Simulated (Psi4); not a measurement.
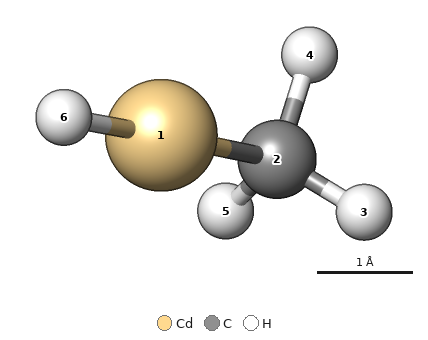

Fig. 1: The structure (ball-and-stick view, seen at a tilt; atoms are numbered from 1 in the order of the input). Sticks mark near contacts.

**Run report: CH$_{4}$Cd, single-point calculation**

The run: single-point calculation of CH$_{4}$Cd. Method and program: CCSD/def2-TZVP, RHF, core potentials def2 (Psi4 1.11).

A bond length was changed on purpose from its optimised value.

Output
```
=> Loading Basis Set <=

    Name: DEF2-TZVP
    Role: ORBITAL
    Keyword: BASIS

    !!!  WARNING: ECP capability is in beta. Please check occupations closely.  !!!

         ---------------------------------------------------------
                                   SCF
                              RHF Reference
                        1 Threads,   1525 MiB Core
         ---------------------------------------------------------

  ==> Geometry <==

    Molecular point group: c1
    Full point group: C1

    Geometry (in Angstrom), charge = 0, multiplicity = 1:

       Center              X                  Y                   Z               Mass
    ------------   -----------------  -----------------  -----------------  -----------------
         CD          -0.001758563084     0.003896064230    -0.248287860263   113.903365090000
         C            0.004711436916    -0.023233935770     1.927992139737    12.000000000000
         H           -0.441888563084     0.872426064230     2.360292139737     1.007825032230
         H            1.165318436916    -0.110194935770     2.395374139737     1.007825032230
         H           -0.557158563084    -0.874343935770     2.315422139737     1.007825032230
         H           -0.023618563084    -0.051573935770    -1.966117860263     1.007825032230

  Running in c1 symmetry.

  Rotational constants: A =      4.92159  B =      0.22815  C =      0.22715 [cm^-1]
  Rotational constants: A = 147545.53223  B =   6839.64970  C =   6809.82937 [MHz]
  Nuclear repulsion =   57.009948316600109

  Charge       = 0
  Multiplicity = 1
  Electrons    = 30
  Nalpha       = 15
  Nbeta        = 15

  ==> Algorithm <==

  SCF Algorithm Type is PK.
  DIIS enabled.
  MOM disabled.
  Fractional occupation disabled.
  Guess Type is SAD.
  Energy threshold   = 1.00e-09
  Density threshold  = 1.00e-08
  Integral threshold = 1.00e-12

  ==> Primary Basis <==

  Basis Set: DEF2-TZVP
    Blend: DEF2-TZVP
    Number of shells: 41
    Number of basis functions: 95
    Number of Cartesian functions: 106
    Spherical Harmonics?: true
    Max angular momentum: 3

  Core potential: DEF2-TZVP
    Number of shells: 4
    Number of ECP primitives: 14
    Number of ECP core electrons: 28
    Max angular momentum: 3

  ==> Integral Setup <==

  Using in-core PK algorithm.
   Calculation information:
      Number of atoms:                   6
      Number of AO shells:              41
      Number of primitives:             65
      Number of atomic orbitals:       106
      Number of basis functions:        95

      Integral cutoff                 1.00e-12
      Number of threads:                 1

  Performing in-core PK
  Using 20798160 doubles for integral storage.
  We computed 345723 shell quartets total.
  Whereas there are 371091 unique shell quartets.

  ==> DiskJK: Disk-Based J/K Matrices <==

    J tasked:                  Yes
    K tasked:                  Yes
    wK tasked:                  No
    Memory [MiB]:             1144
    Schwarz Cutoff:          1E-12

  Minimum eigenvalue in the overlap matrix is 2.0167154548E-03.
  Reciprocal condition number of the overlap matrix is 3.0860025739E-04.
    Using symmetric orthogonalization.

  ==> Pre-Iterations <==

  SCF Guess: Superposition of Atomic Densities via on-the-fly atomic UHF (no occupation information).

   -------------------------
    Irrep   Nso     Nmo
   -------------------------
     A         95      95
   -------------------------
    Total      95      95
   -------------------------

  ==> Iterations <==

                        Total Energy        Delta E     RMS |[F,P]|

   @RHF iter SAD:  -205.72929069286224   -2.05729e+02   0.00000e+00
   @RHF iter   1:  -206.89782961150109   -1.16854e+00   4.80579e-03 DIIS/ADIIS
   @RHF iter   2:  -206.99060393210550   -9.27743e-02   2.67595e-03 DIIS/ADIIS
   @RHF iter   3:  -207.02375493620968   -3.31510e-02   3.61673e-04 DIIS/ADIIS
   @RHF iter   4:  -207.02524395502635   -1.48902e-03   1.35647e-04 DIIS/ADIIS
   @RHF iter   5:  -207.02541243437301   -1.68479e-04   3.68444e-05 DIIS
   @RHF iter   6:  -207.02542660110859   -1.41667e-05   9.17344e-06 DIIS
   @RHF iter   7:  -207.02542737526005   -7.74151e-07   4.06401e-06 DIIS
   @RHF iter   8:  -207.02542753495422   -1.59694e-07   7.99407e-07 DIIS
   @RHF iter   9:  -207.02542754597755   -1.10233e-08   1.51247e-07 DIIS
   @RHF iter  10:  -207.02542754637435   -3.96795e-10   2.62681e-08 DIIS
   @RHF iter  11:  -207.02542754638463   -1.02887e-11   6.59671e-09 DIIS
  Energy and wave function converged.

  ==> Post-Iterations <==

    Orbital Energies [Eh]
    ---------------------

    Doubly Occupied:

       1A    -11.211144     2A     -4.829672     3A     -3.198001
       4A     -3.197978     5A     -3.191814     6A     -0.888514
       7A     -0.750359     8A     -0.750332     9A     -0.745737
      10A     -0.744216    11A     -0.743654    12A     -0.524657
      13A     -0.490111    14A     -0.421654    15A     -0.360185

    Virtual:

      16A      0.064255    17A      0.064919    18A      0.088285
      19A      0.163879    20A      0.214566    21A      0.223196
      22A      0.234154    23A      0.286764    24A      0.347425
      25A      0.354181    26A      0.372973    27A      0.377157
      28A      0.395759    29A      0.439650    30A      0.546939
      31A      0.595619    32A      0.611353    33A      0.639188
      34A      0.660365    35A      0.662597    36A      0.683464
      37A      0.699010    38A      0.784171    39A      0.966358
      40A      0.969764    41A      1.044853    42A      1.160261
      43A      1.161671    44A      1.198670    45A      1.722276
      46A      1.762091    47A      1.775090    48A      1.810797
      49A      1.828423    50A      1.839054    51A      1.862648
      52A      2.040760    53A      2.095897    54A      2.170354
      55A      2.206036    56A      2.207503    57A      2.276772
      58A      2.349473    59A      2.380386    60A      2.382256
      61A      2.504392    62A      2.589332    63A      2.657732
      64A      2.751528    65A      2.767568    66A      2.768267
      67A      2.815623    68A      2.827476    69A      2.854212
      70A      2.875808    71A      2.895444    72A      3.108839
      73A      3.108858    74A      3.118801    75A      3.120243
      76A      3.121471    77A      3.128629    78A      3.152330
      79A      3.224426    80A      3.418677    81A      3.426114
      82A      3.433940    83A      3.471774    84A      3.553395
      85A      3.560787    86A      3.610547    87A      3.824804
      88A      3.866704    89A      3.986978    90A      4.344210
      91A      4.589871    92A      4.687619    93A     23.081430
      94A     36.288534    95A    115.483199

    Final Occupation by Irrep:
              A
    DOCC [    15 ]
    NA   [    15 ]
    NB   [    15 ]

  @RHF Final Energy:  -207.02542754638463

   => Energetics <=

    Nuclear Repulsion Energy =             57.0099483166001093
    One-Electron Energy =                -463.9746931004764292
    Two-Electron Energy =                 199.9393172374916787
    Total Energy =                       -207.0254275463846341

Computation Completed

Properties will be evaluated at   0.000000,   0.000000,   0.000000 [a0]

Properties computed using the SCF density matrix

 Multipole Moments:

 ------------------------------------------------------------------------------------
     Multipole            Electronic (a.u.)      Nuclear  (a.u.)        Total (a.u.)
 ------------------------------------------------------------------------------------

 L = 1.  Multiply by 2.5417464519 to convert [e a0] to [Debye]
 Dipole X            :         -0.3116900            0.2565305           -0.0551595
 Dipole Y            :          0.4779998           -0.4255079            0.0524919
 Dipole Z            :        -22.0329021           22.1233378            0.0904357
 Magnitude           :                                                    0.1182226

 ------------------------------------------------------------------------------------

	total time  =          1 seconds =       0.02 minutes
 MINTS: Wrapper to libmints.

   Calculation information:
      Number of threads:                 1
      Number of atoms:                   6
      Number of AO shells:              41
      Number of SO shells:              41
      Number of primitives:             65
      Number of atomic orbitals:       106
      Number of basis functions:        95

      Number of irreps:                  1
      Integral cutoff                 1.00e-12
      Number of functions per irrep: [  95 ]

 OEINTS: Overlap, kinetic, potential, dipole, and quadrupole integrals
         stored in file 35.

      Computing two-electron integrals...done
      Computed 9228468 non-zero two-electron integrals.
        Stored in file 33.

	Wfn Parameters:
	--------------------
	Wavefunction         = CCSD
	Number of irreps     = 1
	Number of MOs        = 95
	Number of active MOs = 94
	AO-Basis             = NONE
	Semicanonical        = false
	Reference            = RHF
	Print Level          = 1

	IRREP	# MOs	# FZDC	# DOCC	# SOCC	# VIRT	# FZVR
	-----	-----	------	------	------	------	------
	 A	   95	    1	    14	    0	    80	    0
	Transforming integrals...
	IWL integrals will be deleted.
	(OO|OO)...
	Presorting SO-basis two-electron integrals.
	Sorting File: SO Ints (nn|nn) nbuckets = 1
	Constructing frozen core operators
	Starting first half-transformation.
	Sorting half-transformed integrals.
	First half integral transformation complete.
	Starting second half-transformation.
	Two-electron integral transformation complete.
	(OO|OV)...
	Starting second half-transformation.
	Two-electron integral transformation complete.
	(OO|VV)...
	Starting second half-transformation.
	Two-electron integral transformation complete.
	(OV|OO)...
	Starting first half-transformation.
	Sorting half-transformed integrals.
	First half integral transformation complete.
	Starting second half-transformation.
	Two-electron integral transformation complete.
	(OV|OV)...
	Starting second half-transformation.
	Two-electron integral transformation complete.
	(OV|VV)...
	Starting second half-transformation.
	Two-electron integral transformation complete.
	(VV|OO)...
	Starting first half-transformation.
	Sorting half-transformed integrals.
	First half integral transformation complete.
	Starting second half-transformation.
	Two-electron integral transformation complete.
	(VV|OV)...
	Starting second half-transformation.
	Two-electron integral transformation complete.
	(VV|VV)...
	Starting second half-transformation.
	Two-electron integral transformation complete.
	Frozen core energy     =    -45.14107221262887

	Size of irrep 0 of <ab|cd> integrals:     40.960 (MW) /    327.680 (MB)
	Total:                                    40.960 (MW) /    327.680 (MB)

	Size of irrep 0 of <ia|bc> integrals:      7.168 (MW) /     57.344 (MB)
	Total:                                     7.168 (MW) /     57.344 (MB)

	Size of irrep 0 of tijab amplitudes:       1.254 (MW) /     10.035 (MB)
	Total:                                     1.254 (MW) /     10.035 (MB)

	Nuclear Rep. energy          =     57.00994831660011
	SCF energy                   =   -207.02542754638463
	One-electron energy          =   -396.11483765262966
	Two-electron energy          =    177.22053400227443
	Reference energy             =   -207.02542754638398

	total time  =          4 seconds =       0.07 minutes
            **************************
            *                        *
            *        CCENERGY        *
            *                        *
            **************************

    Nuclear Rep. energy (wfn)     =   57.009948316600109
    SCF energy          (wfn)     = -207.025427546384634
    Reference energy    (file100) = -207.025427546383980

    Input parameters:
    -----------------
    Wave function   =     CCSD
    Reference wfn   =     RHF
    Brueckner       =     No
    Memory (Mbytes) =     1600.0
    Maxiter         =     50
    R_Convergence   =     1.0e-07
    E_Convergence   =     1.0e-09
    Restart         =     Yes
    DIIS            =     Yes
    AO Basis        =     NONE
    ABCD            =     NEW
    Cache Level     =     2
    Cache Type      =     LOW
    Print Level     =     1
    Num. of threads =     1
    # Amps to Print =     10
    Print MP2 Amps? =     No
    Analyze T2 Amps =     No
    Print Pair Ener =     No
    Local CC        =     No
    SCS-MP2         =     False
    SCSN-MP2        =     False
    SCS-CCSD        =     False

MP2 correlation energy -0.6987013684861731
                Solving CC Amplitude Equations
                ------------------------------
  Iter             Energy              RMS        T1Diag      D1Diag    New D1Diag    D2Diag
  ----     ---------------------    ---------   ----------  ----------  ----------   --------
     0        -0.698701368486173    0.000e+00    0.000000    0.000000    0.000000    0.141109
     1        -0.675799076569561    7.185e-02    0.009310    0.036000    0.036000    0.148727
     2        -0.692565927446449    2.429e-02    0.009764    0.040510    0.040510    0.157678
     3        -0.695196924974837    1.207e-02    0.011845    0.050768    0.050768    0.162342
     4        -0.694562700893696    3.507e-03    0.012425    0.054212    0.054212    0.163609
     5        -0.694643000667677    1.434e-03    0.012696    0.055855    0.055855    0.164130
     6        -0.694682023047278    3.844e-04    0.012752    0.056207    0.056207    0.164203
     7        -0.694667368341715    1.180e-04    0.012760    0.056261    0.056261    0.164217
     8        -0.694666810154580    3.142e-05    0.012761    0.056268    0.056268    0.164220
     9        -0.694668166016417    9.489e-06    0.012761    0.056270    0.056270    0.164221
    10        -0.694667398129889    3.287e-06    0.012761    0.056270    0.056270    0.164221
    11        -0.694667529527556    1.281e-06    0.012761    0.056270    0.056270    0.164221
    12        -0.694667517557631    4.243e-07    0.012761    0.056270    0.056270    0.164221
    13        -0.694667530245076    1.598e-07    0.012761    0.056270    0.056270    0.164221
    14        -0.694667534960363    5.163e-08    0.012761    0.056270    0.056270    0.164221
    15        -0.694667536361510    1.656e-08    0.012761    0.056270    0.056270    0.164221
    16        -0.694667536430058    7.074e-09    0.012761    0.056270    0.056270    0.164221
    17        -0.694667536352812    2.629e-09    0.012761    0.056270    0.056270    0.164221

    Iterations converged.

    Largest TIA Amplitudes:
             12   2         0.0355010902
             12   4         0.0235765903
             12   5         0.0205251570
             12   7         0.0203815178
              7   2         0.0105232267
             12  12         0.0092900889
             11   4         0.0083941663
              5  16         0.0076248397
              9  20        -0.0071280379
             12  13         0.0070789466

    Largest TIjAb Amplitudes:
     13  13   2   2        -0.0343678282
     12  12   1   1        -0.0275714182
     12  12   0   0        -0.0275210444
     13  13  13  13        -0.0247019285
     11  11  15  15        -0.0240110254
     13  13   2  13        -0.0210425476
     13  13  13   2        -0.0210425476
     10  10  21  21        -0.0210413299
     13  13   4   4        -0.0205323622
     10  10   6   6        -0.0199326155

    SCF energy       (wfn)                    = -207.025427546384634
    Reference energy (file100)                = -207.025427546383980

    Opposite-spin MP2 correlation energy      =   -0.486237299194847
    Same-spin MP2 correlation energy          =   -0.212464069291326
    Singles MP2 correlation energy            =   -0.000000000000000
    MP2 correlation energy                    =   -0.698701368486173
      * MP2 total energy                      = -207.724128914870164

    Opposite-spin CCSD correlation energy     =   -0.505016057791909
    Same-spin CCSD correlation energy         =   -0.189651478560903
    Singles CCSD correlation energy           =    0.000000000000000
    CCSD correlation energy                   =   -0.694667536352812
      * CCSD total energy                     = -207.720095082736805
```

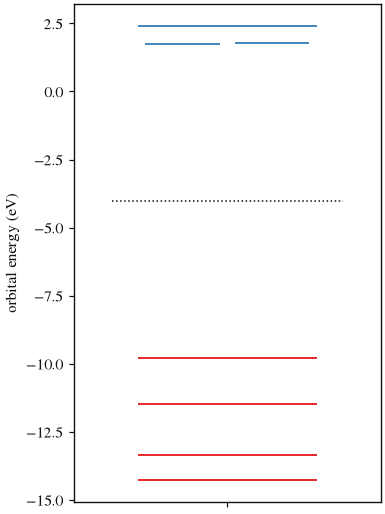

Fig. 2: Orbital energies near the frontier (SCF reference); the dotted line parts filled from empty levels, and levels within 0.02 eV of each other stand side by side. Highest filled −9.80 eV, lowest empty 1.75 eV, 11.55 eV apart.

This output came from the following input.

Input file (run.py)
```python
import numpy as np
from ase.calculators.psi4 import Psi4
from ase.io import read

mol = read('ch4cd.xyz')
calc = Psi4(atoms=mol, method='ccsd', basis='def2-TZVP', memory='1600MB', num_threads=1, charge=0, multiplicity=1, label='calc')
calc.psi4.set_options({'puream': True, 'e_convergence': 1e-09, 'd_convergence': 1e-08, 'scf_type': 'pk', 'num_frozen_docc': 1})
mol.calc = calc

print(f'energy: {mol.get_potential_energy():.6f} eV')
```

File ch4cd.xyz
```
6
CH4Cd
Cd    -0.152157     0.043851    -1.429862
C     -0.145687     0.016721     0.746418
H     -0.592287     0.912381     1.178718
H      1.014920    -0.070240     1.213800
H     -0.707557    -0.834389     1.133848
H     -0.174017    -0.011619    -3.147692
```

Launched with:
```bash
python run.py
```

Results in brief

```csv
quantity,value
outcome,converged
total energy,−207.720095 hartree
SCF energy,−207.025428 hartree
MP2 energy,−207.724129 hartree
CCSD energy,−207.720095 hartree
correlation energy,−0.694668 hartree
basis functions,95
T1 diagnostic,0.013
HOMO of the SCF reference,−9.80 eV
LUMO of the SCF reference,1.75 eV
hardware,"1 thread of AMD EPYC (Zen 5), 128 GiB of memory available, shared host"
wall time,25 s
peak memory,0.82 GiB
```
